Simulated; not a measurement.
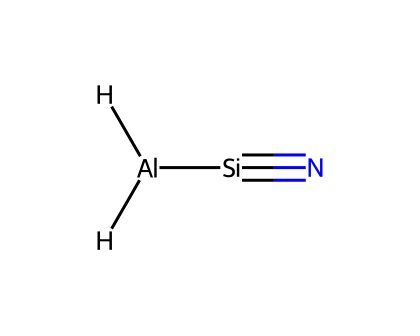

The drawing above gives the connectivity. The computed structure is the end point of a PBE0-D4/def2-TZVP optimisation. No frequency run is at hand to confirm it as a minimum.

Describe the 3D structure.

It has 5 atoms: 1 aluminium, 2 hydrogen, 1 nitrogen and 1 silicon (AlH2NSi). SMILES: `N#[Si][AlH2]`. All atoms lie on one plane. Coordination: 1 Si linear; 1 Al trigonal planar.

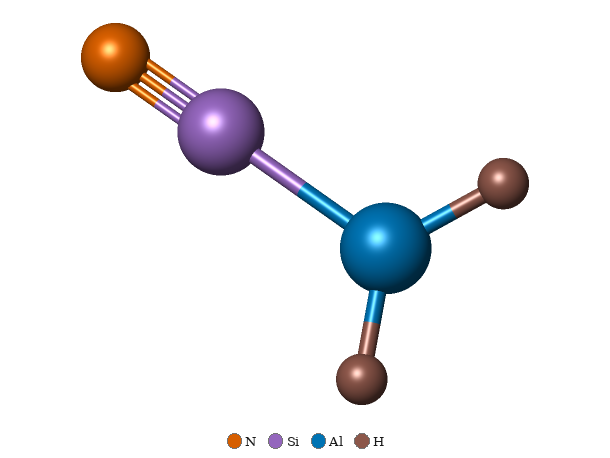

Time and hardware: the PBE0-D4/def2-TZVP relaxation behind this (5 atoms in its input) took 8 s on 2 threads of Arm Neoverse V2. The host was shared, so the time is rough. The program was a development build.
